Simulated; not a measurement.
# Bands of 1T-PdS₂ monolayer along high-symmetry lines

1T-PdS₂ monolayer, with a = 3.512 Å in the plane. These bands were calculated with the PBE functional (a plane-wave cutoff of 420 eV and 18 × 18 × 1 k-points). Zero is the top of the valence band.

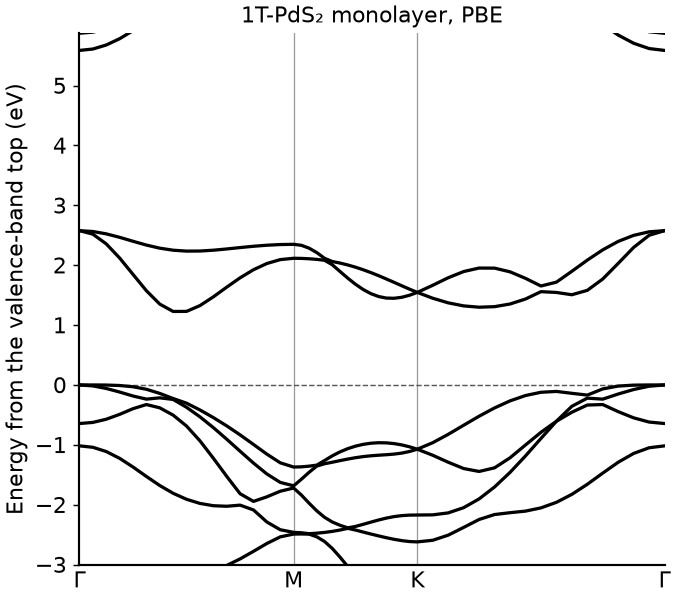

## Exercises

1. Where on the path is the highest filled state?
2. Where is the bottom of the conduction band?
3. Is the gap on this path direct, and how large is it?

## Answers

1. At Γ.
2. Between Γ and M (about 44 % of the way from Γ).
3. Indirect, 1.23 eV; the smallest vertical gap is 1.45 eV.

PBE as a rule gives too small a gap, so the measured one is probably larger. The run leaves out spin–orbit coupling, which splits some of these bands by up to a few tenths of an eV.

The run (SCF, bands and DOS, PBE-D3(BJ), PdS2, 3 atoms, k-mesh 18×18×1, cutoff 420 eV) took 8.9 s on 2 threads of Intel Xeon Platinum 8488C (Sapphire Rapids), shared host.
